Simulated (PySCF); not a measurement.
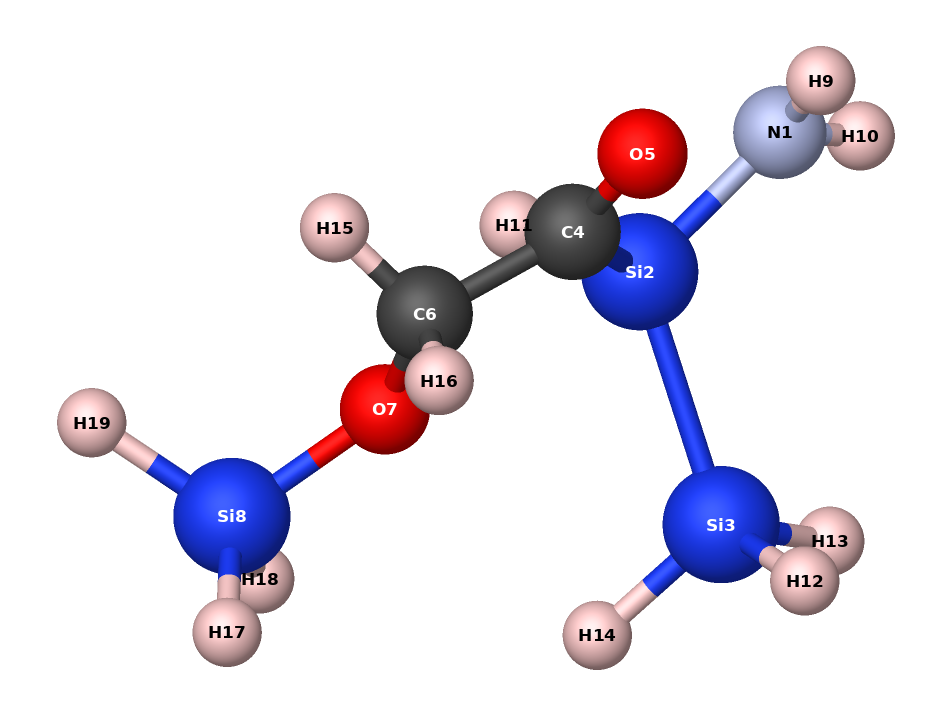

Every bond is drawn as one stick. The computed structure is the end point of a GFN2-xTB optimisation. No frequency run is at hand to confirm it as a minimum. Computed with PBE0/pcSseg-1 (PySCF 2.14.0).

List the Mayer bond orders of N1–Si2, Si2–Si3, Si2–C4, C4–O5, C4–C6, C6–O7, O7–Si8 (bonds between heavy atoms, one of each equivalent set).

```json
{"bond": "N1–Si2", "Mayer order": "1.06", "length (Å)": "1.724"}
{"bond": "Si2–Si3", "Mayer order": "0.87", "length (Å)": "2.313"}
{"bond": "Si2–C4", "Mayer order": "0.79", "length (Å)": "1.913"}
{"bond": "C4–O5", "Mayer order": "1.96", "length (Å)": "1.210"}
{"bond": "C4–C6", "Mayer order": "0.92", "length (Å)": "1.510"}
{"bond": "C6–O7", "Mayer order": "0.88", "length (Å)": "1.394"}
{"bond": "O7–Si8", "Mayer order": "0.90", "length (Å)": "1.627"}
```

The geometry is semi-empirical. Around Si such bond lengths and angles can be off by a tenth of an ångström or more and by several degrees, and values that hang on the shape move with them.

The PBE0/pcSseg-1 NMR shielding run behind this (19 atoms in its input) took 68 s on one thread of Arm Neoverse N1, with a peak memory of 1 GiB. The host was shared with other jobs, which can slow a run.
